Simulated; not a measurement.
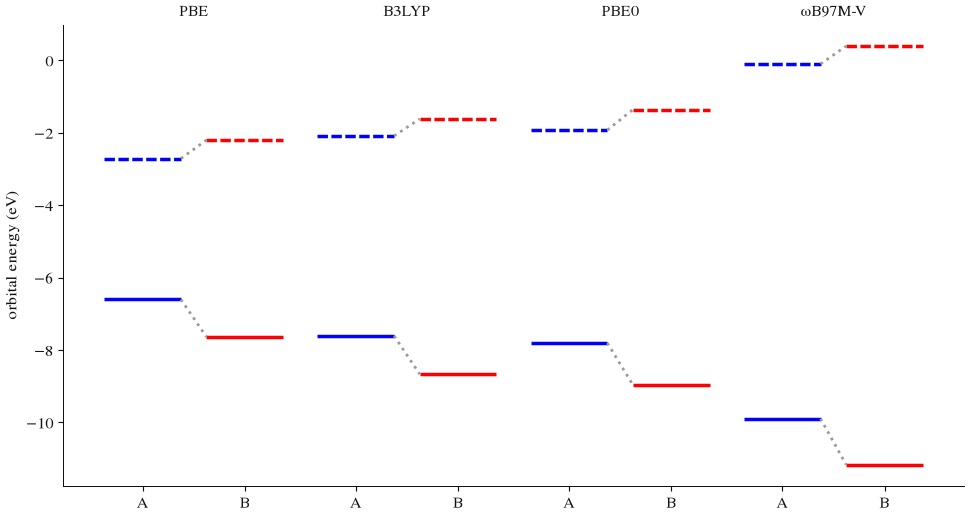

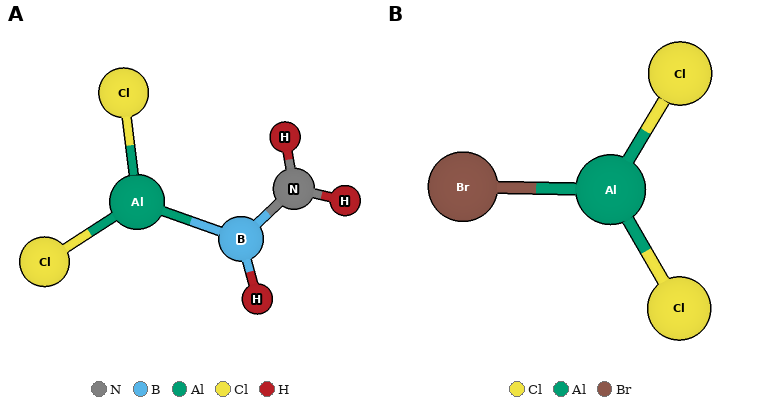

One change: A, AlBNH₃Cl₂ (SMILES N[BH][Al]([Cl])[Cl]), becomes B, AlBrCl₂ (SMILES [Cl][Al]([Cl])[Br]). BNH₃ (bound through B) on Al is replaced by Br. HOMO (solid) and LUMO (dashed) computed in def2-TZVPP at PBE0-D4/def2-TZVP geometries, both minima by their frequencies, gas phase. Empty levels above zero depend strongly on the basis.

Question: What does the change do to HOMO and LUMO?

Answer: PBE: the HOMO falls by 1.03 eV, the LUMO rises by 0.51 eV, and the separation goes from 3.89 to 5.44 eV. B3LYP: the HOMO falls by 1.06 eV, the LUMO rises by 0.47 eV, and the separation goes from 5.52 to 7.05 eV. PBE0: the HOMO falls by 1.16 eV, the LUMO rises by 0.56 eV, and the separation goes from 5.88 to 7.60 eV. ωB97M-V: the HOMO falls by 1.27 eV, the LUMO rises by 0.50 eV, and the separation goes from 9.80 to 11.56 eV.

Question: Do the functionals agree on the effect?

Answer: They agree on the direction for both levels; the HOMO shift lies between −1.27 and −1.03 eV and the LUMO shift between 0.47 and 0.56 eV, while the separations themselves differ by up to 6.1 eV between functionals.

Caveats: one conformer of each flexible molecule.
